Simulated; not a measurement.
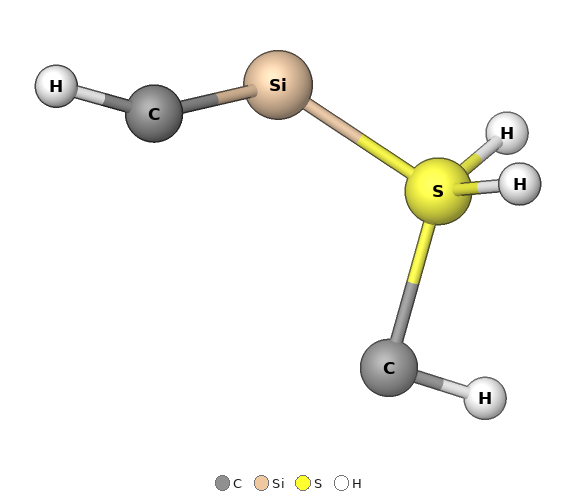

The structure as it stands in the input.

The calculation was set up as follows.

```yaml
crystal:
  periodic: [false, false, false]
  atoms:
    - {symbol: C, position_ang: [-0.938976, 1.866933, -1.112342]}
    - {symbol: Si, position_ang: [-0.163263, 0.431435, -1.220451]}
    - {symbol: C, position_ang: [-0.591194, -0.917593, 1.446053]}
    - {symbol: S, position_ang: [0.628969, -0.594753, 0.150782]}
    - {symbol: H, position_ang: [-1.487481, 2.679769, -1.560513]}
    - {symbol: H, position_ang: [1.690627, 0.115425, 0.617824]}
    - {symbol: H, position_ang: [1.074531, -1.761084, -0.388427]}
    - {symbol: H, position_ang: [-0.059070, -1.700271, 1.923398]}
basis:
  gaussian: {orbitals: def2-SVP}
hamiltonian: {xc: pbe, dispersion: d4}
relax: {f_tol: 0.03, max_steps: 250}
```

It was started with:

```sh
dft run in.yaml --threads 2 --pin off --events-out ev --progress --plain --max-ram 4352MiB
```

Output (its end):

```
mean field -20824.74492677 eV, -765.2952605397 hartree, gradient 2.1e-5 eV, S^2 0.000000; 2 other end points of the search recorded, 0 dependent functions left out
the calculation of the forces begins
reference -20824.74496016 eV, -765.2952617668 hartree; 23, 23 occupied and 61, 61 virtual orbitals, 949 factors
Total energy: -20824.95609524 eV, -765.3030208380 hartree
Atom 0 at    -0.593782     0.902635    -0.881688 Å, force     0.000793     0.006431     0.008477 eV/Å
Atom 1 at    -1.082598     0.535280    -2.491483 Å, force     0.000340     0.001959    -0.000168 eV/Å
Atom 2 at    -0.006410    -1.324488     1.448089 Å, force     0.001578     0.002923     0.008378 eV/Å
Atom 3 at     0.453355    -0.385979     0.237708 Å, force     0.019814    -0.014613    -0.023697 eV/Å
Atom 4 at    -0.746201     1.726721    -0.162670 Å, force    -0.005310    -0.002006    -0.005118 eV/Å
Atom 5 at     1.539806     0.569227     0.159175 Å, force    -0.002898     0.002916     0.004638 eV/Å
Atom 6 at     0.970090    -1.167464    -0.765384 Å, force    -0.010273     0.002087     0.008808 eV/Å
Atom 7 at    -0.380117    -0.736071     2.312577 Å, force    -0.004045     0.000303    -0.001320 eV/Å
Dipole moment:     0.315653     0.349648    -0.120333 e Å
```

Time and hardware: the calculation behind this (8 atoms in its input) took 36 s (wall time) on 2 threads of Arm Neoverse V1. The host was shared, and the program was a development build.
